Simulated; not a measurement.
# Pd wire along [111], 6 atoms a period: bands by functional and under strain

Wanted: the relaxed geometry and the bands of the Pd wire along [111], 6 atoms a period.

Main program and level: unnamed code; DFT PBE, plane waves, PAW; relaxation of a wire's period, in the first sound run; inputs show where later runs differ.

## Step 1: Starting point

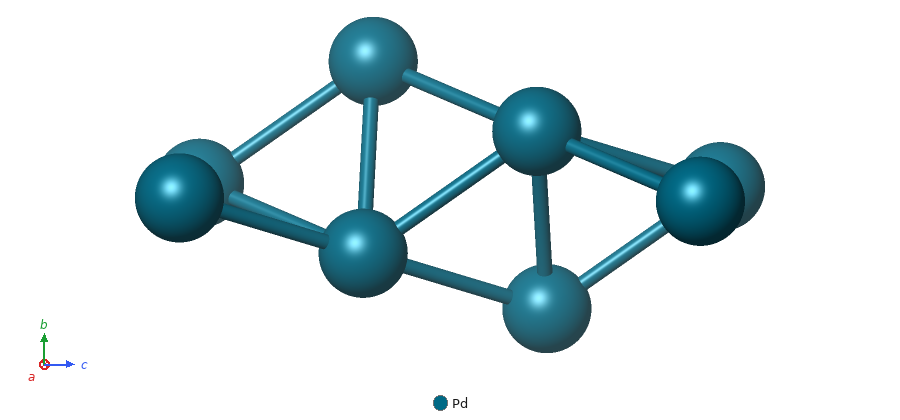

The starting structure, seen from the side, with the c axis across the page (palladium blue). Some periodic images of atoms are drawn too.

The cell holds 6 atoms: 6 Pd. Cell: a = 9.586 Å, b = 10.017 Å, c = 6.824 Å, α = 90.0°, β = 90.0°, γ = 90.0°. Vacuum lies along a and b. The structure's axis is c.

## Step 2: The relaxed wire

Band widths follow the bond lengths, so the wire is relaxed first. The atoms and the third cell vector are free; the box across stays fixed as vacuum. Moments are seeded so that a magnetic state can form if it lies lower. A Fermi-Dirac smearing is set since the result may be a metal. The pressure printed is a third of the stress's trace over the whole box, vacuum included; only the stress along the axis is relaxed.

The input, input.yaml:

```yaml
crystal:
  lattice:
    - [9.586, 0.0, 0.0]
    - [0.0, 10.017, 0.0]
    - [0.0, 0.0, 6.8242801818]
  atoms:
    - { symbol: Pd, position: [0.354683914, 0.499999827, 0.0], spin: 0.48 }
    - { symbol: Pd, position: [0.645316161, 0.499999827, 0.0], spin: 0.48 }
    - { symbol: Pd, position: [0.500000037, 0.419711404, 0.333333333], spin: 0.48 }
    - { symbol: Pd, position: [0.645316161, 0.660576673, 0.333333333], spin: 0.48 }
    - { symbol: Pd, position: [0.500000037, 0.58028825, 0.666666667], spin: 0.48 }
    - { symbol: Pd, position: [0.645316161, 0.339422981, 0.666666667], spin: 0.48 }
magnetization:
  spin_polarized: true
kpoints:
  mp_grid: { grid: [1, 1, 12] }
scf:
  occupations: { method: fermi_dirac, width: 0.05 }
hamiltonian:
  xc: pbe
relax:
  cell: { fix: [a, b, alpha, beta, gamma] }
  max_steps: 60
```

Launch:

```console
> dft run input.yaml --threads 8 --pin off --max-ram 16384MiB --backend cpu --events-out ev --progress --plain --runs-dir out
```

Numbers of over 12 decimals in the logs are rounded to 6 here.

What it wrote:

```text
Engine: dft, x86_64-unknown-linux-gnu
Pseudopotentials: kind: paw
Pseudopotential: Pd, paw, valence charge 18, recommended cutoff 420 eV (normal), Pd.paw
Functional definition: PBE
  parameter kappa = 0.804
  parameter beta = 0.066725
  exchange = pbe_x(kappa = kappa, mu = beta*pi^2/3)
  correlation = pbe_c(beta = beta)
Crystal: 6 atoms, lattice volume = 655.288 Å³
Basis set: ecut = 420 eV, 12831 PW (Γ), exchange–correlation on 144×144×96 points (8 copies of the dense FFT grid, shifted against one another)
Bands: 67, of which v1, the nominal top of the filled ones, is band 54 counted from 1 (53 counted from 0)
Symmetry: 2 space group operations
Space group: P2 (ITA 3), of the structure as read, at distance tolerance 8.7e-5 Å
Magnetic group: BNS 3.1 (UNI 8), of the structure as read, at distance tolerance 8.7e-5 Å
k-points: 7 of 12
Non-local potential: Pd, projectors of the file, l = 0: 2, l = 1: 2, l = 2: 2, l = 3: 1
PAW form: soft (Blöchl's): semilocal exchange-correlation on the pseudo side does not see the compensation charge
PAW one-centre angular grid: Pd, 590 points (default); XC on 64 Gauss nodes
Initial density: superposition of atomic densities (neutral atoms: chi_scale 0, normalization atom)
Starting moments: Σ|m| = 2.88 μB on 6 of 6 sites
Initial wavefunctions: pseudopotential atomic-orbital guess
Functional: x = pbe(κ = 0.804, μ = 0.219515), c = pbe(β = 0.066725)
SCF iter   1: F=—  HF=-41831.051914 eV  |F-HF|=—  |Δ(HF+E_count)|=         —  Δρ=2.89e-2 (↑2.89e-2 ↓2.53e-2)  dr2=2.22e1  dr2_m=2.17e-1  M=1.938 μB ∫|m|=2.126 μB  β_m=0.30  ethr=3.10e-3  ⟨swp⟩=7.1  Hψ=3987  notcnv=0  defer=12
preconditioner: auto → LDOS  [metal: Δε(μ)=0.013 eV  Ē_g=3.688 eV  σ=0.050 eV  W_gap=0.06  n_scr=84 (ndim 8)  ℏωp=11.2 eV  f_vac=0.720  D(μ)=12.95/eV (n_scr^D=70)]
spin=Collinear: LDOS preconditioning applied to the charge; magnetization (m = ρ↑ − ρ↓) channel mixes plain (no charge-response kernel on spin).
SCF iter   2: F=—  HF=-41827.518470 eV  |F-HF|=—  |Δ(HF+E_count)|=    3.53e0  Δρ=1.40e-2 (↑1.28e-2 ↓1.40e-2)  dr2=5.08e0  dr2_m=1.08e-1  M=2.093 μB ∫|m|=2.270 μB  β_m=0.30  ethr=3.10e-3  ⟨swp⟩=2.0  Hψ=1654  notcnv=0  defer=40
SCF iter   3: F=—  HF=-41826.707164 eV  |F-HF|=—  |Δ(HF+E_count)|=   8.11e-1  Δρ=7.43e-3 (↑4.38e-3 ↓7.43e-3)  dr2=8.34e-1  dr2_m=5.44e-2  M=2.172 μB ∫|m|=2.337 μB  β_m=0.30  ethr=3.10e-3  ⟨swp⟩=2.0  Hψ=1582  notcnv=0  defer=46
SCF iter   4: F=—  HF=-41826.627706 eV  |F-HF|=—  |Δ(HF+E_count)|=   7.95e-2  Δρ=2.71e-3 (↑2.53e-3 ↓2.71e-3)  dr2=6.45e-2  dr2_m=2.56e-2  M=2.260 μB ∫|m|=2.421 μB  β_m=0.30  ethr=7.73e-4  ⟨swp⟩=3.1  Hψ=1448  notcnv=0  defer=54
SCF iter   5: F=—  HF=-41826.659877 eV  |F-HF|=—  |Δ(HF+E_count)|=   3.22e-2  Δρ=1.85e-3 (↑1.79e-3 ↓1.85e-3)  dr2=2.35e-2  dr2_m=1.59e-2  M=2.278 μB ∫|m|=2.454 μB  β_m=0.30  ethr=5.97e-5  ⟨swp⟩=2.8  Hψ=1417  notcnv=0  defer=54
SCF iter   6: F=—  HF=-41826.674054 eV  |F-HF|=—  |Δ(HF+E_count)|=   1.42e-2  Δρ=1.47e-3 (↑1.47e-3 ↓1.26e-3)  dr2=7.33e-3  dr2_m=9.70e-3  M=2.298 μB ∫|m|=2.484 μB  β_m=1.00  ethr=2.17e-5  ⟨swp⟩=2.0  Hψ=1049  notcnv=0  defer=54
SCF iter   7: F=—  HF=-41826.680995 eV  |F-HF|=—  |Δ(HF+E_count)|=   6.94e-3  Δρ=5.11e-4 (↑4.26e-4 ↓5.11e-4)  dr2=1.35e-3  dr2_m=1.11e-3  M=2.351 μB ∫|m|=2.570 μB  β_m=1.00  ethr=6.79e-6  ⟨swp⟩=2.4  Hψ=1555  notcnv=0  defer=54
SCF iter   8: F=—  HF=-41826.682136 eV  |F-HF|=—  |Δ(HF+E_count)|=   1.14e-3  Δρ=2.30e-4 (↑2.05e-4 ↓2.30e-4)  dr2=3.86e-4  dr2_m=2.18e-4  M=2.381 μB ∫|m|=2.614 μB  β_m=1.00  ethr=1.25e-6  ⟨swp⟩=2.1  Hψ=1318  notcnv=0  defer=54
SCF iter   9: F=—  HF=-41826.683074 eV  |F-HF|=—  |Δ(HF+E_count)|=   9.38e-4  Δρ=1.14e-4 (↑1.14e-4 ↓1.04e-4)  dr2=4.74e-5  dr2_m=5.25e-5  M=2.396 μB ∫|m|=2.636 μB  β_m=1.00  ethr=3.57e-7  ⟨swp⟩=2.0  Hψ=1242  notcnv=0  defer=54
SCF iter  10: F=—  HF=-41826.683847 eV  |F-HF|=—  |Δ(HF+E_count)|=   7.73e-4  Δρ=5.91e-5 (↑4.70e-5 ↓5.91e-5)  dr2=4.15e-6  dr2_m=1.54e-5  M=2.403 μB ∫|m|=2.648 μB  β_m=0.30  ethr=4.39e-8  ⟨swp⟩=2.0  Hψ=1434  notcnv=0  defer=54
Mixer restart at iter 10: flushing history
spin-set hold released at iteration 10 (site moments contracting): the magnetisation degrees of freedom join the quasi-Newton model from the next iteration; the mixer history was flushed
SCF iter  11: F=—  HF=-41826.684229 eV  |F-HF|=—  |Δ(HF+E_count)|=   3.82e-4  Δρ=6.03e-5 (↑5.32e-5 ↓6.03e-5)  dr2=2.20e-6  dr2_m=1.84e-5  M=2.406 μB ∫|m|=2.652 μB  β_m=0.65  ethr=3.84e-9  ⟨swp⟩=2.0  Hψ=1645  notcnv=0  defer=54
SCF iter  12: F=—  HF=-41826.684634 eV  |F-HF|=—  |Δ(HF+E_count)|=   4.06e-4  Δρ=4.66e-5 (↑3.50e-5 ↓4.66e-5)  dr2=1.18e-6  dr2_m=9.81e-6  M=2.417 μB ∫|m|=2.667 μB  β_m=0.82  ethr=2.03e-9  ⟨swp⟩=3.0  Hψ=2046  notcnv=0  defer=54
SCF iter  13: F=—  HF=-41826.684604 eV  |F-HF|=—  |Δ(HF+E_count)|=   3.07e-5  Δρ=2.33e-5 (↑2.33e-5 ↓1.15e-5)  dr2=6.67e-6  dr2_m=4.16e-7  M=2.420 μB ∫|m|=2.672 μB  β_m=0.68  ethr=1.09e-9  ⟨swp⟩=2.5  Hψ=1851  notcnv=0  defer=54
SCF iter  14: F=—  HF=-41826.684603 eV  |F-HF|=—  |Δ(HF+E_count)|=   1.24e-6  Δρ=4.35e-6 (↑2.05e-6 ↓4.35e-6)  dr2=7.76e-8  dr2_m=5.29e-8  M=2.421 μB ∫|m|=2.674 μB  β_m=0.72  ethr=9.26e-11  ⟨swp⟩=3.0  Hψ=3787  notcnv=0
SCF iter  15: F=—  HF=-41826.684603 eV  |F-HF|=—  |Δ(HF+E_count)|=   3.34e-8  Δρ=1.82e-6 (↑1.05e-6 ↓1.82e-6)  dr2=2.58e-8  dr2_m=9.68e-9  M=2.421 μB ∫|m|=2.674 μB  β_m=0.73  ethr=7.19e-11  ⟨swp⟩=3.8  Hψ=2609  notcnv=0
SCF iter  16: F=—  HF=-41826.684603 eV  |F-HF|=—  |Δ(HF+E_count)|=   1.70e-9  Δρ=1.01e-6 (↑5.20e-7 ↓1.01e-6)  dr2=6.13e-9  dr2_m=2.84e-9  M=2.421 μB ∫|m|=2.674 μB  β_m=0.83  ethr=2.39e-11  ⟨swp⟩=3.0  Hψ=2271  notcnv=0
SCF iter  17: F=-41826.684603 eV  HF=-41826.684603 eV  |F-HF|=4.07e-10  |Δ(HF+E_count)|=   1.94e-9  Δρ=4.42e-7 (↑1.91e-7 ↓4.42e-7)  dr2=1.23e-9  dr2_m=4.47e-10  M=2.421 μB ∫|m|=2.674 μB  ethr=5.68e-12  ⟨swp⟩=2.6  Hψ=1978  notcnv=0
SCF 1 converged in 17 iterations: F = -41826.684603 eV  dr2 = 1.23e-9
  greatest PAW one-centre occupation: 1.000 electrons in one spin orbital (limit 2), on the Pd atom at site 0 (counted from 0), in its partial waves of l = 0
relax step   1: F+E_penalty+E_count = -41826.68460261 eV  Δ(F+E_penalty+E_count) = +0.000e0 eV  max|allowed force component| = 1.453e0 eV/Å  Δτ_max = 0.0000 Å  P = -1.813 GPa  Ω = 655.288 Å³  fix = [a, b, alpha, beta, gamma]  reactions: a -1.436, b -1.437 GPa; alpha -0.001 GPa/rad  (17 SCF iters, dr2 threshold 1.00e-7 eV, accepted)
Crystal: 6 atoms, lattice volume = 636.873 Å³
Basis set: ecut = 420 eV, 12411 PW (Γ), exchange–correlation on 144×144×96 points (8 copies of the dense FFT grid, shifted against one another)
[...]
relax step  14: F+E_penalty+E_count = -41827.87946067 eV  Δ(F+E_penalty+E_count) = -9.168e-4 eV  max|allowed force component| = 2.316e-2 eV/Å  Δτ_max = 0.0252 Å  P = -0.005 GPa  Ω = 596.048 Å³  energy of the carried Pulay correction = +3.655e-3 eV  fix = [a, b, alpha, beta, gamma]  reactions: a -0.016, b -0.006 GPa; alpha +0.002 GPa/rad  (17 SCF iters, dr2 threshold 8.45e-8 eV, accepted)
relax step  15: F+E_penalty+E_count = -41827.87947838 eV  Δ(F+E_penalty+E_count) = -1.771e-5 eV  max|allowed force component| = 1.387e-2 eV/Å  Δτ_max = 0.0064 Å  P = -0.020 GPa  Ω = 596.348 Å³  energy of the carried Pulay correction = +3.635e-3 eV  fix = [a, b, alpha, beta, gamma]  reactions: a -0.036, b -0.026 GPa; alpha -0.009 GPa/rad  (14 SCF iters, dr2 threshold 3.35e-8 eV, accepted)
relax step  16: F+E_penalty+E_count = -41827.87954380 eV  Δ(F+E_penalty+E_count) = -6.542e-5 eV  max|allowed force component| = 2.514e-3 eV/Å  Δτ_max = 0.0036 Å  P = -0.016 GPa  Ω = 596.577 Å³  energy of the carried Pulay correction = +3.621e-3 eV  fix = [a, b, alpha, beta, gamma]  reactions: a -0.032, b -0.017 GPa; alpha -0.001 GPa/rad  (12 SCF iters, dr2 threshold 1.20e-8 eV, accepted)
Basis set: ecut = 420 eV, 11669 PW (Γ), exchange–correlation on 144×144×90 points (8 copies of the dense FFT grid, shifted against one another)
Initial wavefunctions: pseudopotential atomic-orbital guess (no wavefunctions were taken with the density)
iter 1 solved again at ethr=9.70e-7 eV; its pass at ethr=3.10e-3 eV (dr2=1.05e-3 eV) is discarded
SCF iter   1: F=—  HF=-41827.873183 eV  |F-HF|=—  |Δ(HF+E_count)|=         —  Δρ=8.54e-5 (↑8.54e-5 ↓8.09e-5)  dr2=2.69e-5  dr2_m=1.05e-7  M=1.155 μB ∫|m|=1.252 μB  β_m=0.30  ethr=9.70e-7  ⟨swp⟩=3.4  Hψ=6656  notcnv=0
preconditioner: auto → LDOS  [metal: Δε(μ)=0.014 eV  Ē_g=4.922 eV  σ=0.050 eV  W_gap=0.07  n_scr=76 (ndim 8)  ℏωp=11.8 eV  f_vac=0.714  D(μ)=13.14/eV (n_scr^D=74)]
spin=Collinear: LDOS preconditioning applied to the charge; magnetization (m = ρ↑ − ρ↓) channel mixes plain (no charge-response kernel on spin).
SCF iter   2: F=—  HF=-41827.873189 eV  |F-HF|=—  |Δ(HF+E_count)|=   5.58e-6  Δρ=5.63e-5 (↑5.63e-5 ↓5.24e-5)  dr2=1.08e-5  dr2_m=6.16e-8  M=1.155 μB ∫|m|=1.252 μB  β_m=0.53  ethr=2.49e-8  ⟨swp⟩=2.6  Hψ=1605  notcnv=0
SCF iter   3: F=—  HF=-41827.873204 eV  |F-HF|=—  |Δ(HF+E_count)|=   1.47e-5  Δρ=1.18e-5 (↑1.18e-5 ↓1.12e-5)  dr2=6.42e-7  dr2_m=2.52e-8  M=1.155 μB ∫|m|=1.252 μB  β_m=0.56  ethr=9.97e-9  ⟨swp⟩=2.9  Hψ=1803  notcnv=0
SCF iter   4: F=—  HF=-41827.873335 eV  |F-HF|=—  |Δ(HF+E_count)|=   1.31e-4  Δρ=3.28e-6 (↑2.59e-6 ↓3.28e-6)  dr2=9.34e-8  dr2_m=6.89e-9  M=1.155 μB ∫|m|=1.252 μB  β_m=0.56  ethr=5.95e-10  ⟨swp⟩=2.0  Hψ=1617  notcnv=0
SCF iter   5: F=—  HF=-41827.873335 eV  |F-HF|=—  |Δ(HF+E_count)|=   7.57e-8  Δρ=1.50e-6 (↑1.07e-6 ↓1.50e-6)  dr2=3.14e-8  dr2_m=2.33e-9  M=1.155 μB ∫|m|=1.252 μB  β_m=0.63  ethr=8.65e-11  ⟨swp⟩=2.0  Hψ=1362  notcnv=0
SCF iter   6: F=—  HF=-41827.873335 eV  |F-HF|=—  |Δ(HF+E_count)|=   1.52e-8  Δρ=7.41e-7 (↑5.52e-7 ↓7.41e-7)  dr2=1.42e-8  dr2_m=5.17e-10  M=1.155 μB ∫|m|=1.252 μB  β_m=0.68  ethr=2.91e-11  ⟨swp⟩=2.0  Hψ=1289  notcnv=0
SCF iter   7: F=—  HF=-41827.873335 eV  |F-HF|=—  |Δ(HF+E_count)|=   1.92e-9  Δρ=3.95e-7 (↑3.95e-7 ↓3.58e-7)  dr2=5.48e-9  dr2_m=1.16e-10  M=1.155 μB ∫|m|=1.252 μB  β_m=0.75  ethr=1.32e-11  ⟨swp⟩=1.5  Hψ=955  notcnv=0
SCF iter   8: F=—  HF=-41827.873335 eV  |F-HF|=—  |Δ(HF+E_count)|=  9.60e-10  Δρ=2.31e-7 (↑2.31e-7 ↓1.68e-7)  dr2=8.28e-10  dr2_m=8.32e-11  M=1.155 μB ∫|m|=1.252 μB  β_m=0.71  ethr=5.07e-12  ⟨swp⟩=2.0  Hψ=1369  notcnv=0
SCF iter   9: F=—  HF=-41827.873335 eV  |F-HF|=—  |Δ(HF+E_count)|=  1.46e-10  Δρ=1.08e-7 (↑1.08e-7 ↓1.03e-7)  dr2=1.04e-10  dr2_m=4.56e-11  M=1.155 μB ∫|m|=1.252 μB  β_m=0.75  ethr=1.00e-12  ⟨swp⟩=2.1  Hψ=1360  notcnv=0
SCF iter  10: F=-41827.873335 eV  HF=-41827.873335 eV  |F-HF|=1.46e-11  |Δ(HF+E_count)|=  4.37e-11  Δρ=8.10e-8 (↑5.30e-8 ↓8.10e-8)  dr2=3.89e-11  dr2_m=1.85e-11  M=1.155 μB ∫|m|=1.252 μB  ethr=1.00e-12  ⟨swp⟩=4.0  Hψ=2944  notcnv=0
SCF 17 converged in 10 iterations: F = -41827.873335 eV  dr2 = 3.89e-11
relax step  17: F+E_penalty+E_count = -41827.87333507 eV  Δ(F+E_penalty+E_count) = +6.209e-3 eV  max|allowed force component| = 2.999e-3 eV/Å  Δτ_max = 0.0000 Å  P = -0.010 GPa  Ω = 596.577 Å³  fix = [a, b, alpha, beta, gamma]  reactions: a -0.027, b -0.013 GPa; alpha -0.001 GPa/rad  stress off target by 9.19e-3 GPa on what of the cell is left free  SCF on the basis re-selected at this cell (its energy is not comparable with the rows above)  (10 SCF iters)
basis re-selected at this cell: Δ(F+E_penalty+E_count) = +6.209e-3 eV, ΔP = +0.006 GPa vs the last step (what re-selecting the basis moved, of the pressure what is left beyond the Pulay correction that the steps carried, after the strain that the cell walked since its last selection, with what the two solves' SCF thresholds leave and, on support functions, any second-order correction that the steps lacked; it is no measure of the basis error at this ecutwfc). The dense FFT grid was sized anew with the basis: this SCF ran on 72×72×45 points, the steps before it on 72×72×48, so part of this shift can come from that change (see relax.cell in the input reference). [rest of the remark cut]
SCF converged after 10 iterations
Magnetization: 1.1555 μB (54.5777 up, 53.4223 down)
Absolute magnetization: 1.2521 μB (∫|ρ↑−ρ↓|, with the PAW one-centre terms)
Spin contamination: 0.0167 ħ² per cell (⟨S²⟩ above its minimum at these occupations)
Per-site moments (μB) at R_I (Å): [(0.141462, 1.061006), (0.131401, 1.061006), (0.184752, 1.062237), (0.230963, 1.063120), (0.184752, 1.062237), (0.230963, 1.063120)]
Free energy (F): -41827.873335 eV
Harris-Foulkes:  -41827.873335 eV  (|F-HF|=1.46e-11)
Internal energy: -41827.767558 eV  (E = F + TS)
E sigma→0 (E₀):  -41827.820446 eV
Entropy (-TS):   -0.105778 eV (-17.630 meV/atom)
Fermi energy:    -0.887526 eV
--- Per-component energies (eV) ---
  E_band       = -2964.376110
  E_kinetic    = 3090.090832
  E_local      = -44609.821056  (includes V_loc(G=0)·N_el)
  E_nonlocal   = 1314.690213
  E_hartree    = 20243.288184
  E_xc         = -1001.031421
  E_vxc        = -1253.596152  (∫ρ·V_xc dr)
  E_paw        = -22511.238159  (= ΣΔE_a)
  E_vpaw       = -1992.317730  (= ΣTr[D̂ρ^β])
  E_aug_tail   = 0.001189  (compensation charges beyond the density's cutoff)
  E_ewald      = 1646.252660
  E_smearing   = -0.105778  (= −TS)
  E_closure    = -0.000000  (closes the sum)
  Σ components = -41827.873335   (vs F -41827.873335, Δ=0.00e0)
--- Forces (eV/Å), atoms counted from 1 ---
  atom   1  Pd    -0.00299852     0.00000000     0.00000000
  atom   2  Pd     0.00244626     0.00000000     0.00000000
  atom   3  Pd    -0.00039584    -0.00205188     0.00125360
  atom   4  Pd     0.00067335     0.00120761     0.00233680
  atom   5  Pd    -0.00039584     0.00205188    -0.00125360
  atom   6  Pd     0.00067335    -0.00120761    -0.00233680
  max |Σ_I F_I| component: 2.76e-6 eV/Å
--- Stress (GPa, compression-positive) ---
       -0.026599       0.000000       0.000000
        0.000000      -0.013177       0.000752
        0.000000       0.000752       0.009185
  P = ⅓ Tr σ = -0.0102 GPa (-0.102 kbar)
--- Relaxed structure (16 steps of the walk, 15 accepted, 1 SCFs on fresh bases) ---
  F+E_penalty+E_count = -41827.87333507 eV   max|allowed force component| = 2.999e-3 eV/Å   (the final SCF, on the basis selected at the relaxed cell)
  cell:  # Å, volume = 596.5766 Å³
    - [9.586, 0.0, 0.0]
    - [0.0, 10.017, 0]
    - [0.0, 0, 6.212853]
  atoms:
    - { symbol: Pd, position: [0.352407, 0.499999827, 1.469586509979087e-19] }
    - { symbol: Pd, position: [0.620729, 0.499999827, 1.469586509979087e-19] }
    - { symbol: Pd, position: [0.479603, 0.417061, 0.339703] }
    - { symbol: Pd, position: [0.679145, 0.601986, 0.370027] }
    - { symbol: Pd, position: [0.479603, 0.582938, 0.660297] }
    - { symbol: Pd, position: [0.679145, 0.398014, 0.629973] }
```

Wall time 53 s (8 threads of AMD EPYC 9R45, shared host); peak memory 2 GiB.

The steps of the relaxation:

```
step  energy less that of the first step (eV)  largest force component (eV/Å)  pressure (GPa)  volume (Å³)
   1                                   0.0000                          1.4532           -1.81       655.29
   2                                  -0.7860                          0.7067            0.06       636.87
   3                                  -0.9257                          0.1713           -0.24       618.35
   4                                  -0.9333                          0.0302            0.04       612.34
   5                                  -0.9317                          0.0405           -0.11       618.07
   6                                  -0.9345                          0.0105           -0.02       614.67
   7                                  -0.9432                          0.1022           -0.12       617.54
   8                                  -0.9810                          0.2600           -0.26       619.78
   9                                  -1.0756                          0.4314           -0.41       621.55
  10                                  -1.1333                          0.2492           -0.49       624.11
  11                                  -1.1891                          0.0813            0.05       605.46
  12                                  -1.1920                          0.0280           -0.02       604.56
  13                                  -1.1939                          0.0368           -0.01       600.24
  14                                  -1.1949                          0.0232            0.00       596.05
  15                                  -1.1949                          0.0139           -0.02       596.35
  16                                  -1.1949                          0.0025           -0.02       596.58
 17*                                  -1.1887                          0.0030           -0.01       596.58
```

Relaxation steps marked * repeat the geometry before them on a plane-wave basis chosen anew for their cell, so energy and pressure can jump there. Relaxation step 5 was tried and not accepted.

The run keeps the 2 symmetry operations that it works with, so distortions that break them were not tested.

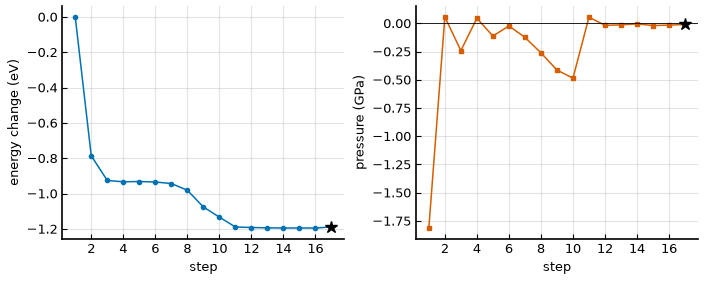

Energy and pressure along the relaxation. Stars mark steps on a basis chosen anew.

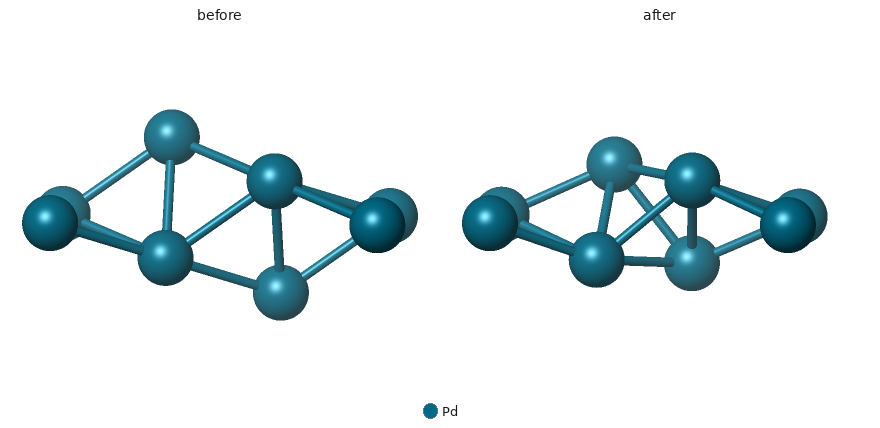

The structure before and after the relaxation, drawn at the same scale.

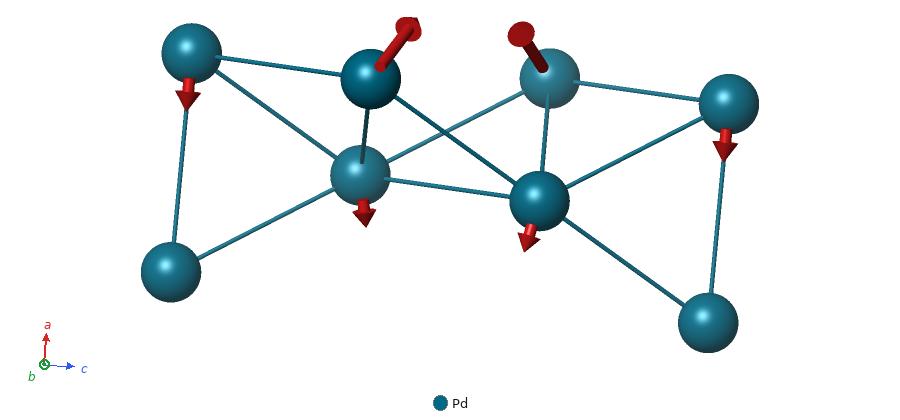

Displacements in the relaxation, exaggerated, measured against the changing cell; the longest in the cell stands for 0.71 Å. Some periodic images of atoms are drawn too.

```
cell as run  before  after  change
      c (Å)   6.824  6.213  -9.0 %
```

The atoms that moved most (Å, along periodic axes as changes of fractional coordinates times the final cell, across vacuum about the mean position):

```
atom      dx      dy      dz  length
 Pd4   0.324  -0.587   0.228   0.708
 Pd6   0.324   0.587  -0.228   0.708
 Pd2  -0.236   0.000   0.000   0.236
 Pd5  -0.196   0.027  -0.040   0.201
 Pd3  -0.196  -0.027   0.040   0.201
 Pd1  -0.022   0.000   0.000   0.022
```

Numbers from this step:

* energy at zero smearing: -41827.8204 eV
* total moment: 1.155 μB
* absolute moment: 1.252 μB
* cell length along the wire: 6.213 Å

(Part 1 of 4 ends here.)

[Logs are printed without paths, hosts, clocks, repeated set-up lines and the standing remarks that a program may print on its own settings, such as how far it seeks lower states.]

[Hosts, paths, dates, database ids (printed as entryN), source tags and the programs' standing remarks are cut or masked in the printed files.]
